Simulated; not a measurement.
AlBClH$_{3}$N$_{2}$

Input

```
crystal:
  periodic: [false, false, false]
  atoms:
    - { symbol: "N", position_ang: [-0.5485, 1.9166, 0.8073] }
    - { symbol: Al, position_ang: [-0.3002, 0.1662, 0.2057] }
    - { symbol: "N", position_ang: [-0.5474, -1.2499, -0.9314] }
    - { symbol: B, position_ang: [0.6088, -1.7359, 0.1241] }
    - { symbol: Cl, position_ang: [1.7284, -3.0238, 0.712] }
    - { symbol: H, position_ang: [-1.2438, 2.4172, 0.1021] }
    - { symbol: H, position_ang: [0.3437, 2.4632, 0.7219] }
    - { symbol: H, position_ang: [0.0511, -1.0107, -1.7976] }
basis:
  gaussian: { orbitals: def2-SVP }
hamiltonian:
  xc: b3lyp
  dispersion: d4
relax:
  f_tol: 0.015
  max_steps: 40
output:
  orbitals: {}
```

Run with:

```sh
dft run input.yaml --threads 1 --pin off --max-ram 2048MiB --backend cpu --events-out ev --progress --plain --runs-dir out
```

The fields are those of the run's last geometry, not of the input's.

Computed with RKS B3LYP-D4/def2-SVP.

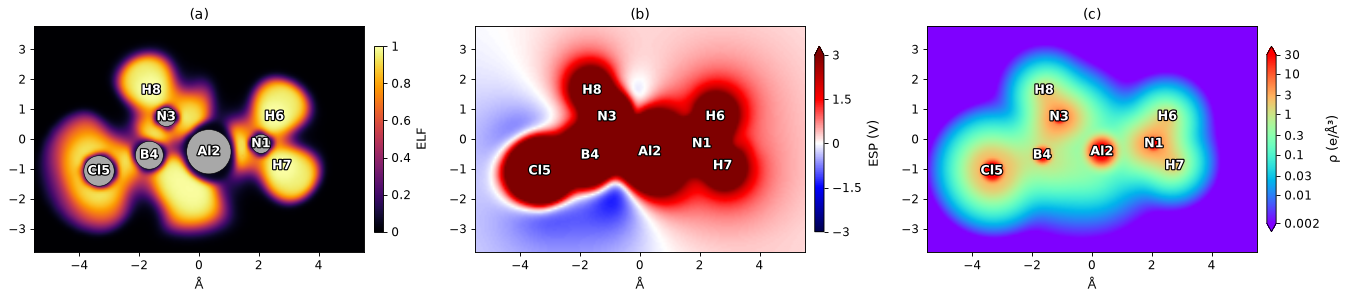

Figure 1. (a) ELF; (b) electrostatic potential; (c) electron density on the molecular plane. Grey discs cover the atomic cores in the ELF map.

Read the bonding off the picture.

- Atoms in the plane: N, Al, B, Cl and H.
- B–N (1.40 Å): ρ is about 1.9 e/Å³ halfway; the ELF peaks at about 0.90 between the atoms: a short, strongly polar bond.
- B–Cl (1.76 Å): the density is about 1.3 e/Å³ at the midpoint; the ELF peaks at about 0.90 between the atoms: a polar covalent bond.
- Al–N (1.77 Å): ρ at the midpoint is about 0.82 e/Å³; the ELF peaks at about 0.90 in the valence shell of N, 0.6 Å from its nucleus, and is about 0.55 at the midpoint.
- Al–B (1.99 Å): the density is about 0.5 e/Å³ at the midpoint; the ELF peaks at about 0.60 in the valence shell of B, 0.8 Å from its nucleus, and is about 0.40 at the midpoint.
- N–H (1.02 Å): ρ is about 2.7 e/Å³ halfway; the ELF climbs to about 1 towards the hydrogen, as it does in any bond to H; an ordinary covalent bond to hydrogen.
- The ELF also peaks beside Cl5, away from the bonds: lone-pair regions.
- In this plane, outside the dense part of the molecule, the potential is most negative (−1.3 V) near Cl5.

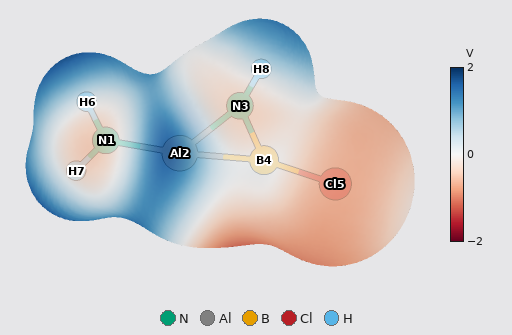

Figure 2. The molecular electrostatic potential painted on the density surface at 0.002 e/bohr³, seen at a tilt; red is negative and blue positive.

Where is the surface potential most negative and most positive?

The most negative region (about −1.1 V) lies over Cl5, the most positive (about +1.7 V) over Al2, H6 and H7.

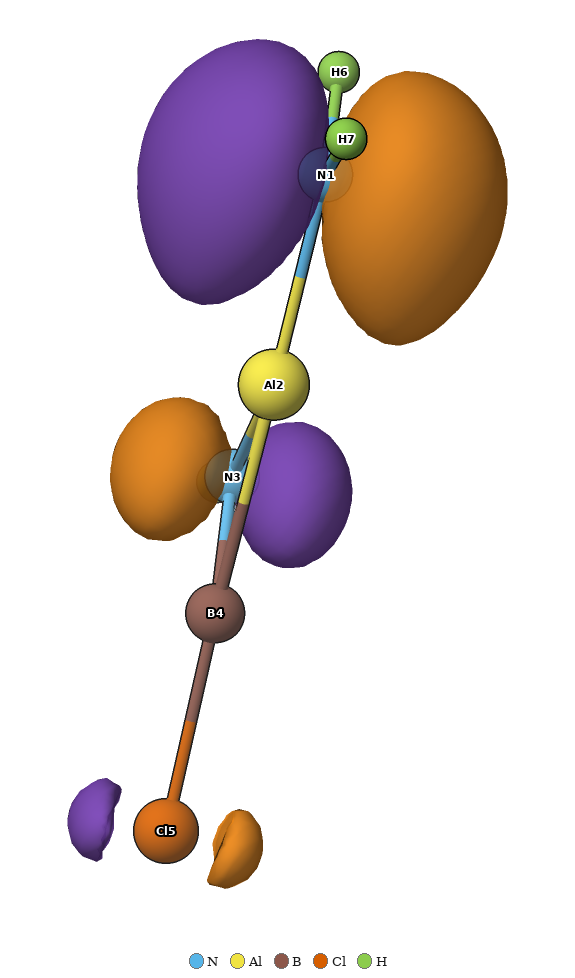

Figure 3. The HOMO−1 at ±0.15 Å⁻³ᐟ² (orange and purple are the two phases), seen at an oblique angle.

What is the character of this orbital?

Its weight (Hirshfeld) is mainly on N1 (about 65 %) and N3 (about 10 %); it changes sign across the molecular plane (π type); π-antibonding (a node) across Al2–N3. Its energy is −7.29 eV.

Time and hardware: the B3LYP-D4/def2-SVP relaxation behind this (8 atoms in its input) took 1.9 min (wall time) on one thread of Intel Xeon at 2.5 GHz (Skylake/Cascade Lake), with a peak memory of 0.2 GiB. The host was shared, and the program was a development build.
